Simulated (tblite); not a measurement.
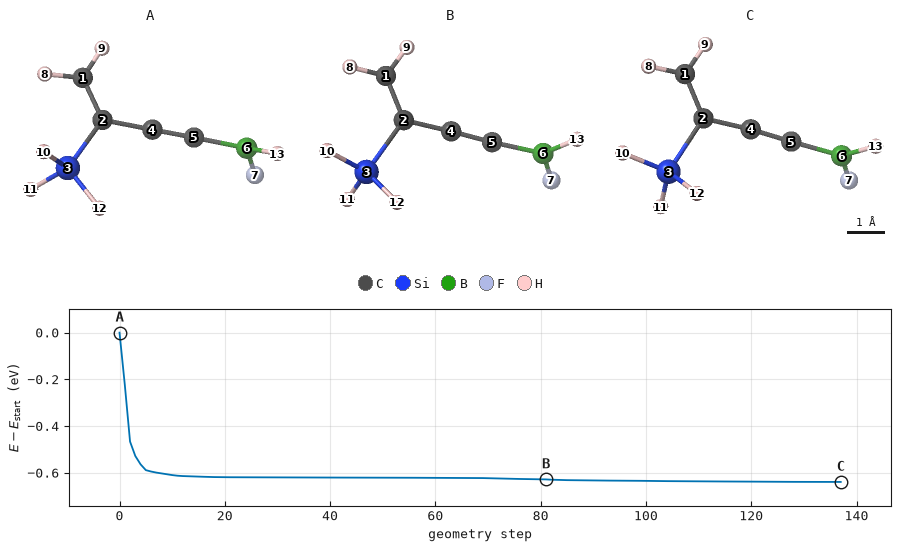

Frames of a relaxation of C$_{4}$H$_{6}$BFSi, marked on the history of the run. The picture is a ball-and-stick view, seen at a tilt.

Theory: GFN2-xTB geometry optimisation, gas phase (tblite). 

> Describe the path.

Over 137 geometry steps the energy falls by 0.639 eV. H11 moves most after the best rigid fit: 0.98 Å. By element the largest moves are H 0.98 Å, B 0.28 Å, C 0.24 Å, F 0.22 Å, Si 0.11 Å. Near-neighbour distances that change, for instance: B6–F7 1.462 → 1.322 Å, C2–Si3 1.828 → 1.901 Å, C2–C4 1.443 → 1.403 Å, C5–B6 1.534 → 1.501 Å. Bond angles that change, for instance: C2–C1–H8 115.6° → 121.2°, C2–Si3–H10 112.6° → 107.1°, H11–Si3–H12 105.4° → 110.4°. Among other motions, groups turn about C2–Si3 by about 45°. From step 0 to 81: H10 moves most (0.65 Å), energy −0.628 eV. From step 81 to 137: H11 moves most (0.42 Å), energy −0.011 eV.

Timing: the GFN2-xTB geometry optimisation behind this (13 atoms in its input) took 0.8 s on one thread of Arm Neoverse V1, with a peak memory of 0.18 GiB. The host was shared with other jobs, which can slow a run.
